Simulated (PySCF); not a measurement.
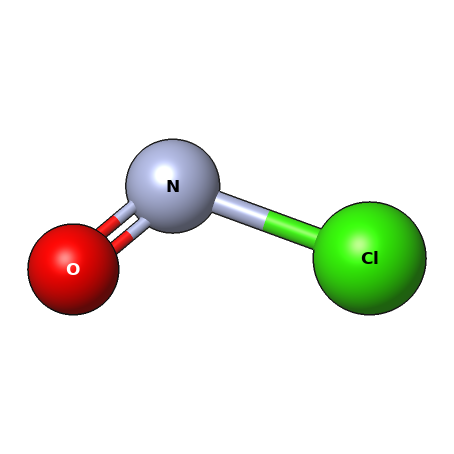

The picture shows a molecular structure as a ball-and-stick model.

Computed geometry: GFN2-xTB optimisation. No frequency run is at hand to confirm it as a minimum.

Count the atoms of each element.

Answer. NClO, 3 atoms: 1 nitrogen, 1 chlorine and 1 oxygen.

Count the bonded pairs by element.

Answer. 1 N–O, 1 Cl–N.

Give the symmetry (Schoenflies symbol).

Answer. Cs.

Write the SMILES.

Answer. O=NCl

The TDDFT wB97X-D/def2-SVPD run behind this (3 atoms in its input) took 2.3 s of wall time on one thread (processor not recorded).
